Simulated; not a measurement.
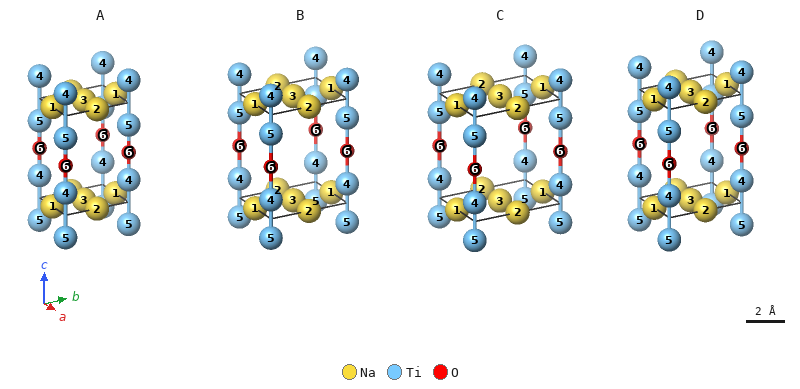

4 geometries from one relaxation of crystalline Na3Ti2O (a generated structure, set up in P6/mmm) (coarse preliminary run), in shuffled order. The picture is a ball-and-stick view of the cell of the calculation, seen slightly off an axis.

These are results of DFT PBE, scalar-relativistic, plane waves, PAW, not measurements. Settings: plane-wave cutoff 420 eV; k-point mesh 6 × 6 × 4; occupations gaussian; smearing width 0.1 eV; collinear spin; cell and atoms relaxed; force threshold 0.04 eV/Å; at most 70 steps.

Q: Order the frames from highest to lowest energy.

A: A, D, B, C. They are steps 0, 3, 7, 17, at +9.123 eV per cell of the calculation, +1.732 eV per cell of the calculation, +1.301 eV per cell of the calculation relative to the last. The largest moves relative to the cell, 0.25 Å, are those of Ti4 and Ti5. Ti4 goes along −c. Na and O stay in place. The drawn cell changes as follows: a = b 4.928 → 6.687 Å (+35.7 %), c 5.452 → 5.726 Å (+5.0 %); the volume changes by +93.4 %. Some distances before and after: Na1–Na2 2.464 → 3.343 Å, Na1–Ti4 2.751 → 3.501 Å, Ti4–Ti5 3.003 → 3.651 Å, Ti4–Ti5 (another image) 2.448 → 2.075 Å. The space group stays P6/mmm (No. 191). Over 13 accepted moves (17 points after the start) the energy falls by 9.123 eV per cell of the calculation. Largest force component: 13 eV/Å at the start, 0.033 eV/Å at the end. Pressure: 44.10 GPa at the start and 0.01 GPa at the end. The line search rejected the trial step at point 8 of the run. The SCF was repeated 3 times at an unchanged geometry on a basis and grid sized afresh for the cell, which shifted the energy by 0.637 eV per cell of the calculation at most. The program noted that the starting moments weren't kept. The run may lie on a higher electronic state than the lowest, so the end point isn't shown to be the ground-state structure.

Timing: the PBE cell relaxation behind this (6 atoms in its input) took 15 min of wall time on one thread of Arm Neoverse V2, with a peak memory of 0.63 GiB. The command was `dft run input.yaml --threads 1 --pin off --max-ram 2560MiB --backend cpu --events-out ev --progress --plain --runs-dir out`. The host was shared, and the program was a development build.
